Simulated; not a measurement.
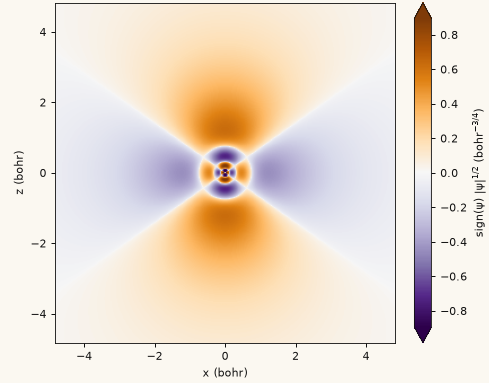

Fig. 1: The 6d(z²) orbital. In the xz plane through the nucleus, the colour gives the signed square root of ψ. The radial function comes from the spherical calculation and is multiplied by a real spherical harmonic; the overall sign is chosen so that the largest lobe of P(r) is positive; at the scalar-relativistic level it is the large component. It has two nodal cones about z and 3 radial nodes, at r = 0.123, 0.315 and 0.751 bohr. The outermost maximum of P² lies at 1.48 bohr, ⟨r⟩ = 1.83 bohr, 90 % of the charge lies within 2.79 bohr, and the eigenvalue is −12.1 eV, with 5 electrons in the shell.

**Run report: Mt, atomic calculation**

- system: a free Mt atom in the configuration [Rn] 5f14 6d5 7s2 7p2.
- method: scalar-relativistic Kohn-Sham, TASK exchange with Perdew-Wang LDA correlation, spin-unpolarised, spherical densities, finite nucleus (the in-house radial solver)

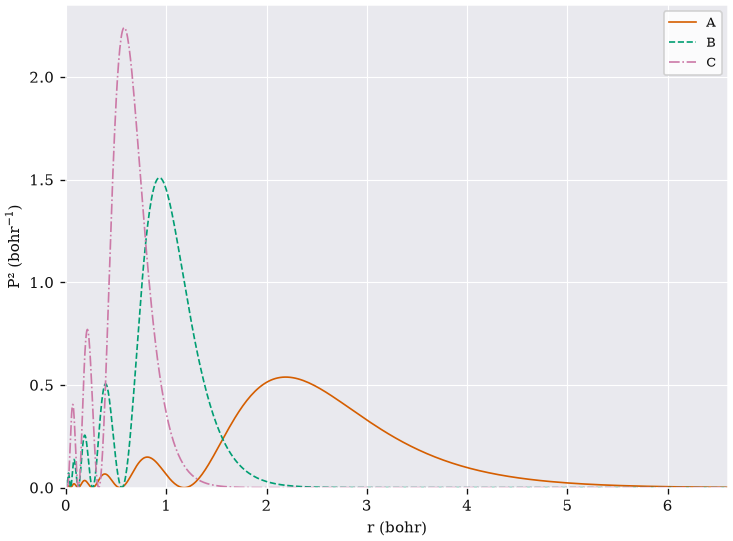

Fig. 2: The radial probability densities P² of 7s, 5d and 6s. A is 7s; B is 6s; C is 5d. 5d: outer maximum at 0.581 bohr, ⟨r⟩ = 0.626 bohr, 2 nodes, eigenvalue −245.1 eV; 6s: outer maximum at 0.933 bohr, ⟨r⟩ = 1.00 bohr, 5 nodes, eigenvalue −124.9 eV; 7s: outer maximum at 2.19 bohr, ⟨r⟩ = 2.54 bohr, 6 nodes, eigenvalue −13.3 eV. The innermost lobes are too small to be seen at this scale.

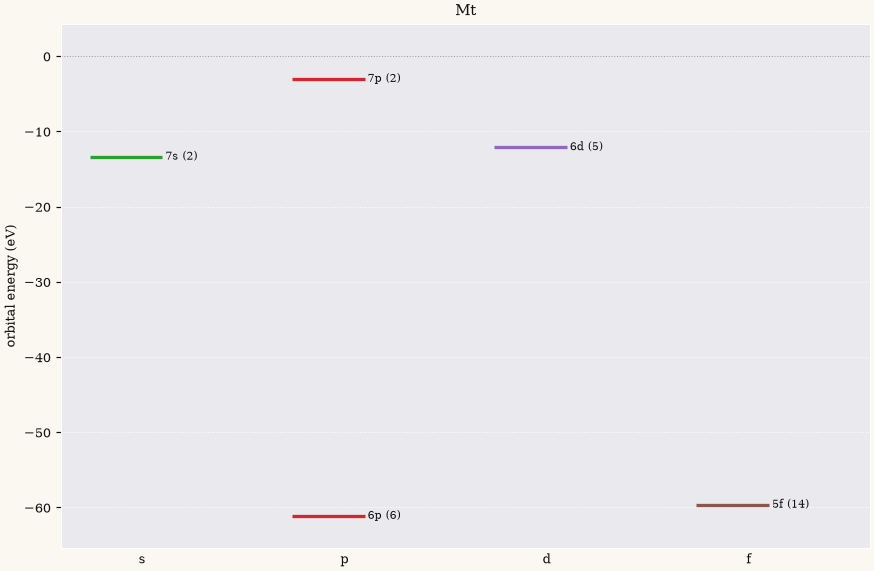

Fig. 3: The outer levels are drawn by angular momentum (occupations in brackets). The highest occupied level is 7p at −3.00 eV. The highest 4 occupied levels, from the top down, are 7p (−3.00 eV), 6d (−12.1 eV), 7s (−13.3 eV), 5f (−59.6 eV).

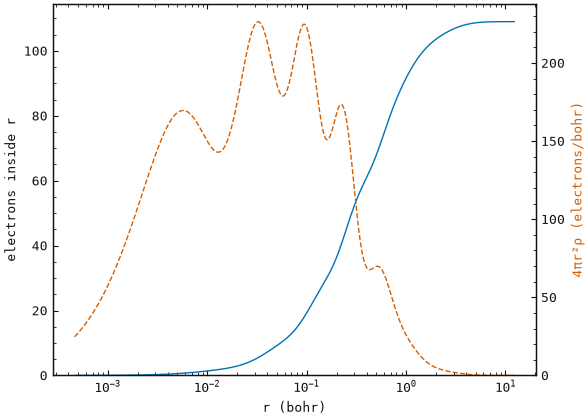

Fig. 4: The number of electrons inside radius r (solid) and the radial density 4πr²ρ (dashed). The count levels off at 109 electrons. Half of them lie within 0.321 bohr, 90 % within 1.34 bohr and 99 % within 3.80 bohr. The radial density has minima at 0.0129, 0.0579, 0.161 and 0.428 bohr, where the count stands at 1.8, 10.6, 30.3 and 62.8; these part the shells that the density resolves.

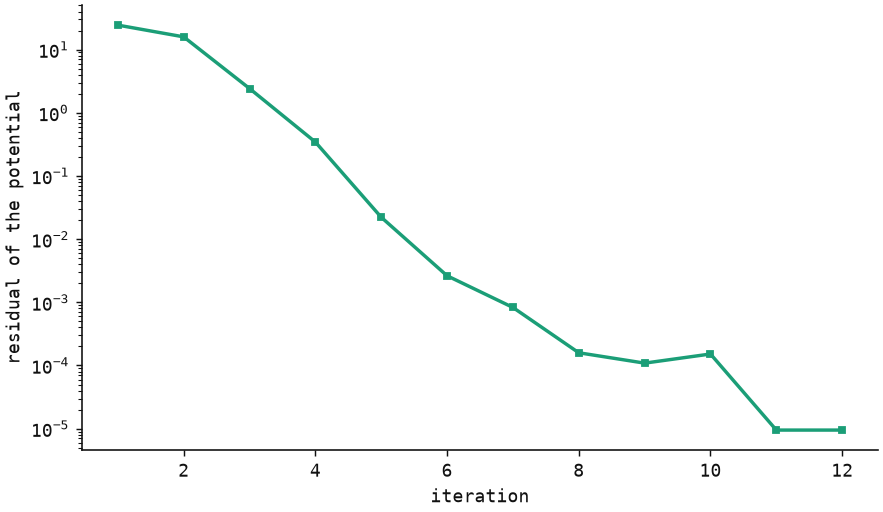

Fig. 5: Convergence: residual of the potential against the iteration. The residual falls almost steadily, with no more than small rises or pauses. It goes from 24 to 9.5×10⁻⁶ in 12 steps.

These pictures come from the run below.

**Input**
```
Z 109
configuration [Rn] 5f14 6d5 7s2 7p2
relativity scalar-relativistic
functional task,pw
spin unpolarised
nucleus finite rms 6.0196 fm
c 137.035999084
```

Energies in input and log are in hartree, lengths in bohr (the nuclear radius in fm).

Launched within a batch (the task file carries these settings):
```bash
python <driver script> task.json out
```

**The program's output**
```
1s      1   2.0000       -6566.74701380
2s      1   2.0000       -1321.08726304
2p      1   6.0000       -1011.92361808
3s      1   2.0000        -352.21233987
3p      1   6.0000        -269.23033500
3d      1  10.0000        -215.68071798
4s      1   2.0000         -99.46043485
4p      1   6.0000         -72.49593391
4d      1  10.0000         -52.03188438
4f      1  14.0000         -32.56971509
5s      1   2.0000         -25.29163135
5p      1   6.0000         -16.38693326
5d      1  10.0000          -9.00580691
5f      1  14.0000          -2.19087737
6s      1   2.0000          -4.59013259
6p      1   6.0000          -2.24529493
6d      1   5.0000          -0.44384088
7s      1   2.0000          -0.49019827
7p      1   2.0000          -0.11019203
Etot -43592.57253021995
Ekin 56393.26504950986
Encl -114991.08041036369
Eh 15647.135870346272
Exc -641.8930397123837
err 9.496232712114275e-06
it 12
```

**Orbitals**

| orbital | occupation | energy (eV) | ⟨r⟩ (bohr) | outer maximum (bohr) |
| --- | --- | --- | --- | --- |
| 1s | 2 | −178690.3 | 0.01033 | 0.00567 |
| 2s | 2 | −35948.6 | 0.04336 | 0.0362 |
| 2p | 6 | −27535.8 | 0.04308 | 0.0331 |
| 3s | 2 | −9584.2 | 0.1129 | 0.104 |
| 3p | 6 | −7326.1 | 0.1217 | 0.112 |
| 3d | 10 | −5869.0 | 0.1121 | 0.0926 |
| 4s | 2 | −2706.5 | 0.2411 | 0.231 |
| 4p | 6 | −1972.7 | 0.2684 | 0.256 |
| 4d | 10 | −1415.9 | 0.2771 | 0.259 |
| 4f | 14 | −886.267 | 0.2640 | 0.219 |
| 5s | 2 | −688.220 | 0.4798 | 0.463 |
| 5p | 6 | −445.911 | 0.5522 | 0.527 |
| 5d | 10 | −245.060 | 0.6263 | 0.581 |
| 6s | 2 | −124.904 | 1.000 | 0.933 |
| 6p | 6 | −61.098 | 1.251 | 1.13 |
| 5f | 14 | −59.617 | 0.7734 | 0.654 |
| 7s | 2 | −13.339 | 2.540 | 2.19 |
| 6d | 5 | −12.078 | 1.834 | 1.48 |
| 7p | 2 | −2.998 | 3.714 | 3.08 |

**Slater integrals of the outer shells (hartree)**

| integral | value |
| --- | --- |
| F0(7p,7p) | 0.2436 |
| F2(7p,7p) | 0.1300 |
| F0(7p,6d) | 0.2991 |
| F2(7p,6d) | 0.1037 |
| G1(7p,6d) | 0.0546 |
| G3(7p,6d) | 0.0418 |
| F0(7p,7s) | 0.2814 |
| G1(7p,7s) | 0.1439 |
| F0(7p,5f) | 0.3218 |
| F2(7p,5f) | 0.0425 |
| G2(7p,5f) | 0.0099 |
| G4(7p,5f) | 0.0090 |
| F0(6d,6d) | 0.4943 |
| F2(6d,6d) | 0.2593 |
| F4(6d,6d) | 0.1726 |
| F0(6d,7s) | 0.4014 |
| G2(6d,7s) | 0.1385 |
| F0(6d,5f) | 0.6238 |
| F2(6d,5f) | 0.1850 |
| F4(6d,5f) | 0.0925 |

**Results in brief**

| quantity | value |
| --- | --- |
| outcome | converged |
| total energy | −43592.5725 hartree |
| kinetic energy | 56393.2650 hartree |
| electron–nucleus energy | −114991.0804 hartree |
| Hartree energy | 15647.1359 hartree |
| exchange–correlation energy | −641.893040 hartree |
| radius at density 0.001 e/bohr³ | 5.05 bohr |
| SCF iterations | 12 |
| hardware | 1 thread of Arm Neoverse V2, 108 GiB of memory available, shared host |

Time and hardware: the run behind this took 0.17 s on one thread of Arm Neoverse V2. The machine was shared with other jobs.
